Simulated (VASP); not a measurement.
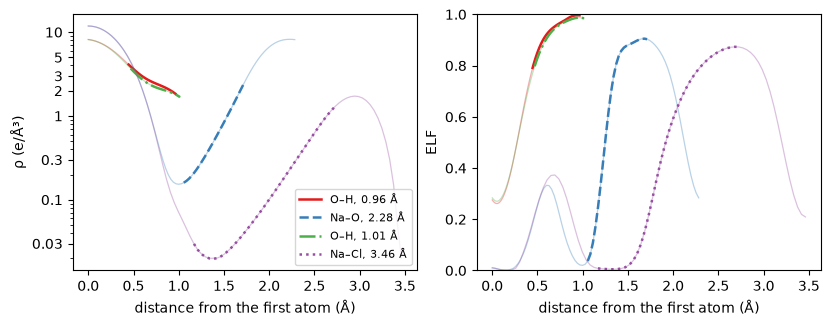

Figure 1: NaH8ClO4 (amorphous cell). Valence electron density and electron localisation function along straight lines between neighbouring atoms. Thin, pale parts lie inside the atomic spheres.

Not relaxed (largest force 1.6 eV/Å).

Computed with VASP, VASP Kohn-Sham DFT of a periodic cell, PBE, VASP PAW PBE potentials, recommended.

Core electrons are frozen (PAW), and the valence fields are smoothed inside the atomic spheres.

Q: What can be read from the curves?

A: O–H (0.96 Å): the density is about 3.8 e/Å³ at the midpoint; the ELF climbs to about 1 towards the hydrogen, as it does in any bond to H (an ordinary covalent bond to hydrogen).
Na–O (2.28 Å): the density is about 0.19 e/Å³ at the midpoint; the ELF peaks at about 0.90 in the valence shell of O, 0.6 Å from its nucleus, and is about 0.15 at the midpoint (a closed-shell, largely ionic contact).
O–H (1.01 Å): ρ is about 3.3 e/Å³ halfway; the ELF climbs to about 1 towards the hydrogen; a covalent bond by its length.
Na–Cl (3.46 Å): ρ at the midpoint is about 0.04 e/Å³, with its minimum of 0.02 e/Å³ about 1.4 Å from Na; the ELF is about 0.20 at the midpoint and 0 at its lowest between the atoms (a closed-shell, largely ionic contact).

The PBE single point behind this (14 atoms in its input) took 9.1 s (wall time) on one MPI rank of Intel Xeon 6975P-C (Granite Rapids). The command was `mpirun -np 1 vasp_gam > vasp.out`. The host was shared, so the time is rough.
